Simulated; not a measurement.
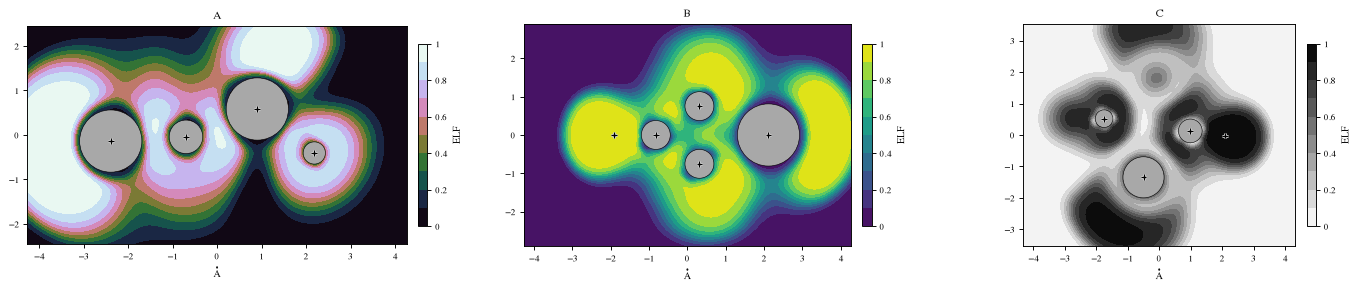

The ELF of 3 systems, each on a plane through atoms (crosses mark nuclei in the plane; grey discs cover the cores).

Method: isolated molecule in a Gaussian basis; Kohn-Sham density functional theory, functional PBE0.

System 1: C3HAl (SMILES [CH]1[c]2[Al+][c]21) (charge +1, doublet), the molecular plane. Geometry: B3LYP-D3(BJ)/def2-SVP.

```yaml
atoms:
  - { symbol: C, position_ang: [0.1317, -0.6529, 0.1532] }
  - { symbol: C, position_ang: [0.1190, 0.6700, 0.4804] }
  - { symbol: C, position_ang: [-0.5618, 0.3990, -0.6686] }
  - { symbol: Al, position_ang: [-0.7445, -1.3896, -1.4272] }
  - { symbol: H, position_ang: [0.4406, 1.4370, 1.1908] }
```

System 2: CH2OSn2, the plane of atoms Sn4, C1 and H5. Geometry: PBE-D3(BJ)/def2-SVP; core potentials replace the inner electrons of Sn.

```csv
atom,x (Å),y (Å),z (Å)
C,-0.6692,0.2006,-1.1797
O,0.3125,0.0846,1.4078
Sn,0.7595,-1.1338,-0.4267
Sn,-1.6366,0.8257,0.5701
H,-1.0405,0.2757,-2.2199
H,0.2963,-0.3742,2.2708
```

System 3: CFSi2 (doublet), the molecular plane. Geometry: B3LYP/6-31G*.

```json
{"atom": "C", "x (Å)": "0.1955", "y (Å)": "0.6737", "z (Å)": "0.3996"}
{"atom": "F", "x (Å)": "-0.7422", "y (Å)": "-0.2759", "z (Å)": "-2.1828"}
{"atom": "Si", "x (Å)": "0.1214", "y (Å)": "-0.5212", "z (Å)": "-0.8366"}
{"atom": "Si", "x (Å)": "0.5797", "y (Å)": "1.4790", "z (Å)": "1.8390"}
```

### Match each panel to its system.

Panel A is system 3, CFSi2: the plane holds C, F and Si. Si–F (1.62 Å): the ELF peaks at about 0.85 in the valence shell of F, 0.6 Å from its nucleus, and is about 0.55 at the midpoint. Panel B is system 1, C3HAl: the plane holds C, Al and H. C–C (1.36 Å): the ELF peaks at about 0.85 between the atoms (localised, covalent bonding). Panel C is system 2, CH2OSn2: the plane holds C, O, Sn and H. C–Sn (2.09 Å): the ELF peaks at about 0.85 in the valence shell of C, 0.7 Å from its nucleus, and drops to about 0.20 between the two atoms.

Time and hardware: 3 timed runs behind this (inputs of 4 to 6 atoms) needed 25 to 43 s of wall time each, on one thread of AMD EPYC (Zen 3) or Intel Xeon at 2.5 GHz (Skylake/Cascade Lake). Launch command: `dft run input.yaml --threads 1 --pin off --max-ram 2610MiB --events-out events.jsonl --progress --plain --runs-dir runs`. The hosts were shared, so the times are rough. The program was a development build.
